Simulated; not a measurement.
**Geometry relaxation of CH₄CuS (charge +1) (part 1 of 2)**

The run: geometry relaxation of CH₄CuS, charge +1. Method and program: RKS revPBE-D4/def2-SVP.

It belongs to a series of runs on one base structure; here: start relaxed. Figures and captions count atoms from 1; the log counts them from 0 in places.

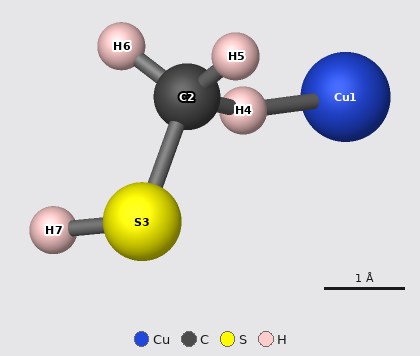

The input geometry (ball-and-stick view, seen at a tilt; atoms are numbered from 1 in the order of the input). Sticks mark near contacts.

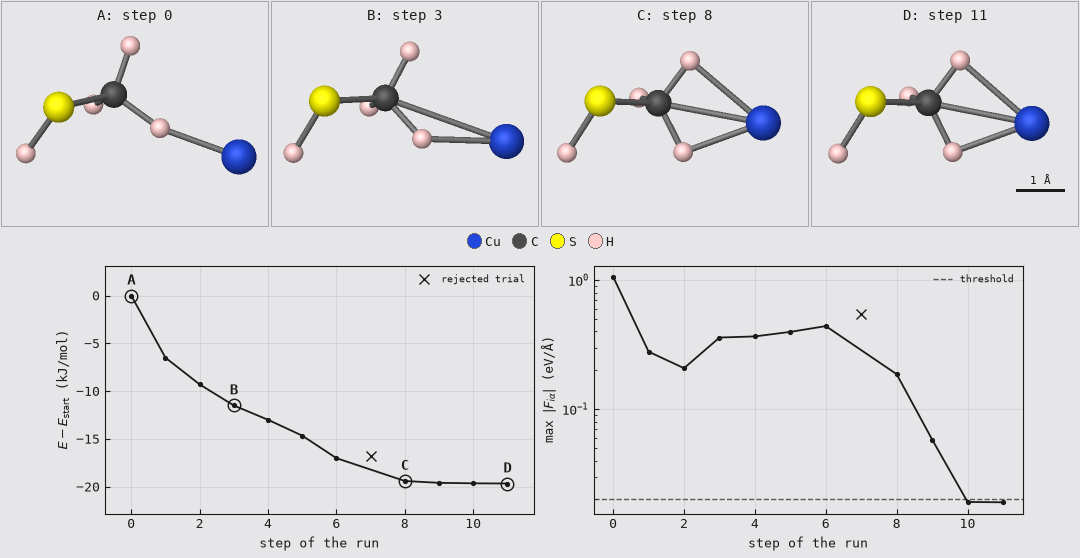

Frames of the relaxation (ball-and-stick view, seen at a tilt) above the curves, on which the letters mark them (the first geometry is step 0 here and step 1 in the log).

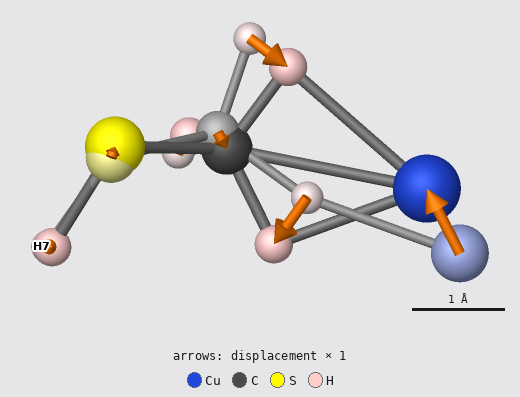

Start (faint) and end (solid) with the displacements as orange arrows, at true length (ball-and-stick view, seen at a tilt). The two geometries are laid on each other by the best rigid fit. Over 11 geometry steps the energy falls by 19.7 kJ/mol. The largest force component goes from 1.1 to 0.019 eV/Å. The line search rejected the trial step at point 7 (counted from 0) and went back. Cu1 moves most after the best rigid fit: 0.80 Å. Largest moves by element: Cu 0.80 Å, H 0.65 Å, C 0.20 Å, S 0.13 Å. Among the contacts that change: Cu1–H5 3.280 → 2.014 Å, Cu1–C2 2.952 → 2.234 Å, C2–H4 1.211 → 1.161 Å, C2–H5 1.087 → 1.128 Å. New bonds form: Cu1–C2 (2.95 → 2.23 Å). Among the angles that change: Cu1–H4–C2 162.7° → 95.9°, H4–C2–H5 107.1° → 117.0°, H5–C2–H6 110.6° → 105.3°. (Atoms are counted from 1 in the order of the input.)

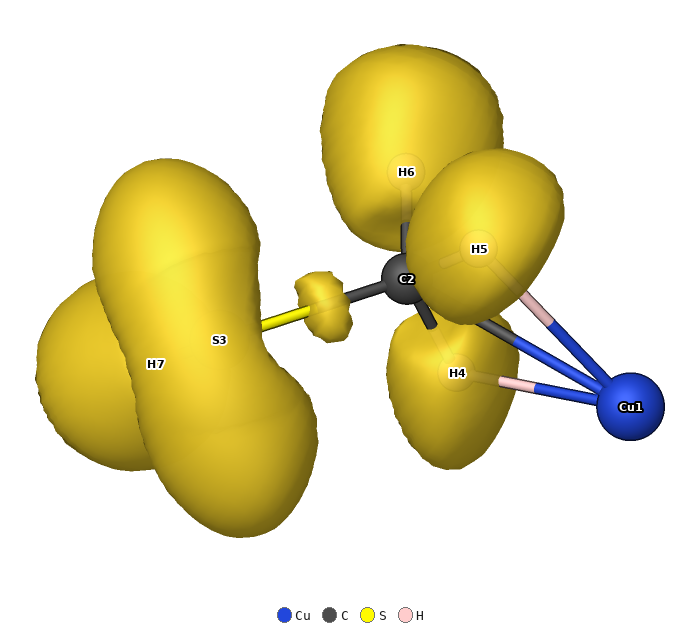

Isosurface of the electron localisation function at 0.85 (yellow), seen face on. Core shells and regions of very low density are left out. Values along some short contacts: C–S (1.82 Å): the ELF peaks at about 0.90 between the atoms, which marks a covalent bond. C–Cu (2.23 Å): the ELF peaks at about 0.70 in the valence shell of C, 0.7 Å from its nucleus, and is about 0.20 at the midpoint.

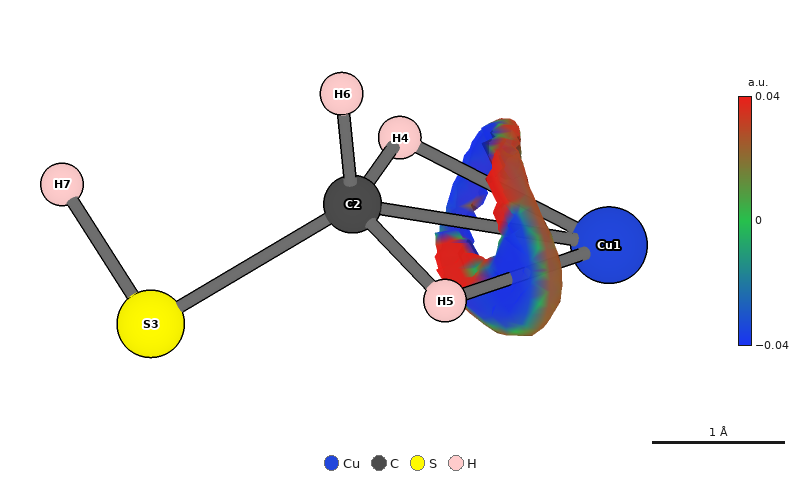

Non-covalent interaction (NCI) plot: the surface where the reduced density gradient is 0.6, for densities under 0.05 a.u., coloured by sign(λ₂)ρ; seen from the side.

The input that produced these results follows, with the program's output.

### Input file
```yaml
crystal:
  periodic: [false, false, false]
  atoms:
    - { symbol: Cu, position_ang: [-0.0055, 0.0515, -2.7326] }
    - { symbol: C, position_ang: [-0.3079, -0.2544, 0.188] }
    - { symbol: S, position_ang: [0.1486, 1.1034, 1.2708] }
    - { symbol: H, position_ang: [0.0, -0.0253, -0.9603] }
    - { symbol: H, position_ang: [-1.3887, -0.365, 0.2122] }
    - { symbol: H, position_ang: [0.1775, -1.1834, 0.4627] }
    - { symbol: H, position_ang: [1.376, 0.6732, 1.5592] }
total_charge: 1
basis:
  gaussian: { orbitals: def2-SVP }
hamiltonian:
  xc: revpbe
  dispersion: d4
relax:
  f_tol: 0.02
  max_steps: 40
scf:
  lower_state_search: "off"
output:
  orbitals: {}
```

Launched with:
```bash
dft run input.yaml --threads 1 --pin off --max-ram 2048MiB --backend cpu --events-out ev --progress --plain --runs-dir out
```

### What the program printed
```
The last accepted step is kept in [file] (removed where the run ends without a failure and the disk answers)
Engine: dft, aarch64-unknown-linux-gnu
Functional definition: revPBE
  parameter kappa = 1.245
  parameter beta = 0.06672455060314922
  exchange = pbe_x(kappa = kappa, mu = beta*pi^2/3)
  correlation = pbe_c(beta = beta)
these checks for a lower state are left out or cut short: stability, starts, cluster_reference, orbital_swaps, neighbouring_geometries, increment
979 factors; their error is unknown
mean field evaluation 1: about -56536.8325 eV, gradient 9.9e1 eV
mean field evaluation 2: about -55747.2241 eV, gradient 1.9e2 eV
mean field evaluation 4: about -56214.0423 eV, gradient 2.2e2 eV
mean field evaluation 8: about -56554.5446 eV, gradient 1.2e-1 eV
mean field -56554.49712061 eV, -2078.3394351676 hartree, gradient 1.1e-6 eV, S^2 0.000000; 0 other end points of the search recorded, 0 dependent functions left out
the calculation of the forces begins
reference -56554.49721507 eV, -2078.3394386389 hartree; 27, 27 occupied and 56, 56 virtual orbitals, 979 factors
relax step   1: F+E_penalty+E_count = -56554.84320782 eV  Δ(F+E_penalty+E_count) = +0.000e0 eV  max|allowed force component| = 1.061e0 eV/Å  Δτ_max = 0.0000 Å  (48 SCF iters, accepted)
these checks for a lower state are left out or cut short: stability, starts, cluster_reference, orbital_swaps, neighbouring_geometries, increment
979 factors; their error is unknown
mean field evaluation 16: about -56554.6077 eV, gradient 1.6e-1 eV
mean field -56554.56059056 eV, -2078.3417676452 hartree, gradient 9.3e-7 eV, S^2 0.000000; 0 other end points of the search recorded, 0 dependent functions left out
the calculation of the forces begins
reference -56554.56068451 eV, -2078.3417710975 hartree; 27, 27 occupied and 56, 56 virtual orbitals, 979 factors
relax step   2: F+E_penalty+E_count = -56554.91055370 eV  Δ(F+E_penalty+E_count) = -6.735e-2 eV  max|allowed force component| = 2.789e-1 eV/Å  Δτ_max = 0.1015 Å  (21 SCF iters, accepted)
these checks for a lower state are left out or cut short: stability, starts, cluster_reference, orbital_swaps, neighbouring_geometries, increment
979 factors; their error is unknown
mean field -56554.58226766 eV, -2078.3425642637 hartree, gradient 1.1e-6 eV, S^2 0.000000; 0 other end points of the search recorded, 0 dependent functions left out
the calculation of the forces begins
reference -56554.58235980 eV, -2078.3425676497 hartree; 27, 27 occupied and 56, 56 virtual orbitals, 979 factors
relax step   3: F+E_penalty+E_count = -56554.93955394 eV  Δ(F+E_penalty+E_count) = -2.900e-2 eV  max|allowed force component| = 2.078e-1 eV/Å  Δτ_max = 0.1209 Å  (21 SCF iters, accepted)
these checks for a lower state are left out or cut short: stability, starts, cluster_reference, orbital_swaps, neighbouring_geometries, increment
979 factors; their error is unknown
mean field evaluation 32: about -56554.5932 eV, gradient 1.4e-1 eV
mean field -56554.59322412 eV, -2078.3429669061 hartree, gradient 2.3e-6 eV, S^2 0.000000; 0 other end points of the search recorded, 0 dependent functions left out
the calculation of the forces begins
reference -56554.59331167 eV, -2078.3429701236 hartree; 27, 27 occupied and 56, 56 virtual orbitals, 979 factors
relax step   4: F+E_penalty+E_count = -56554.96241172 eV  Δ(F+E_penalty+E_count) = -2.286e-2 eV  max|allowed force component| = 3.589e-1 eV/Å  Δτ_max = 0.1947 Å  (28 SCF iters, accepted)
these checks for a lower state are left out or cut short: stability, starts, cluster_reference, orbital_swaps, neighbouring_geometries, increment
979 factors; their error is unknown
mean field -56554.60716817 eV, -2078.3434793405 hartree, gradient 1.9e-6 eV, S^2 0.000000; 0 other end points of the search recorded, 0 dependent functions left out
the calculation of the forces begins
reference -56554.60725289 eV, -2078.3434824542 hartree; 27, 27 occupied and 56, 56 virtual orbitals, 979 factors
relax step   5: F+E_penalty+E_count = -56554.97791923 eV  Δ(F+E_penalty+E_count) = -1.551e-2 eV  max|allowed force component| = 3.662e-1 eV/Å  Δτ_max = 0.1528 Å  (19 SCF iters, accepted)
these checks for a lower state are left out or cut short: stability, starts, cluster_reference, orbital_swaps, neighbouring_geometries, increment
979 factors; their error is unknown
mean field -56554.61795354 eV, -2078.3438756958 hartree, gradient 8.6e-7 eV, S^2 0.000000; 0 other end points of the search recorded, 0 dependent functions left out
the calculation of the forces begins
reference -56554.61803750 eV, -2078.3438787813 hartree; 27, 27 occupied and 56, 56 virtual orbitals, 979 factors
relax step   6: F+E_penalty+E_count = -56554.99510408 eV  Δ(F+E_penalty+E_count) = -1.718e-2 eV  max|allowed force component| = 3.971e-1 eV/Å  Δτ_max = 0.1959 Å  (27 SCF iters, accepted)
these checks for a lower state are left out or cut short: stability, starts, cluster_reference, orbital_swaps, neighbouring_geometries, increment
979 factors; their error is unknown
mean field -56554.65672238 eV, -2078.3453004244 hartree, gradient 1.6e-6 eV, S^2 0.000000; 0 other end points of the search recorded, 0 dependent functions left out
the calculation of the forces begins
reference -56554.65681338 eV, -2078.3453037686 hartree; 27, 27 occupied and 56, 56 virtual orbitals, 979 factors
relax step   7: F+E_penalty+E_count = -56555.01953655 eV  Δ(F+E_penalty+E_count) = -2.443e-2 eV  max|allowed force component| = 4.402e-1 eV/Å  Δτ_max = 0.1775 Å  (21 SCF iters, accepted)
these checks for a lower state are left out or cut short: stability, starts, cluster_reference, orbital_swaps, neighbouring_geometries, increment
979 factors; their error is unknown
mean field evaluation 64: about -56554.6489 eV, gradient 1.4e-3 eV
mean field -56554.64887558 eV, -2078.3450120597 hartree, gradient 8.4e-7 eV, S^2 0.000000; 0 other end points of the search recorded, 0 dependent functions left out
the calculation of the forces begins
reference -56554.64897180 eV, -2078.3450155958 hartree; 27, 27 occupied and 56, 56 virtual orbitals, 979 factors
relax step   8: F+E_penalty+E_count = -56555.01694547 eV  Δ(F+E_penalty+E_count) = +2.591e-3 eV  max|allowed force component| = 5.455e-1 eV/Å  Δτ_max = 0.1946 Å  (26 SCF iters, rejected (line search))
these checks for a lower state are left out or cut short: stability, starts, cluster_reference, orbital_swaps, neighbouring_geometries, increment
979 factors; their error is unknown
mean field -56554.67958969 eV, -2078.3461407826 hartree, gradient 9.4e-7 eV, S^2 0.000000; 0 other end points of the search recorded, 0 dependent functions left out
the calculation of the forces begins
reference -56554.67968474 eV, -2078.3461442755 hartree; 27, 27 occupied and 56, 56 virtual orbitals, 979 factors
```

Cost: the revPBE-D4/def2-SVP relaxation behind this (7 atoms in its input) needed 21 s on one thread of Arm Neoverse V2, with a peak memory of 0.12 GiB. The host was shared, so the time is rough. The program was a development build.
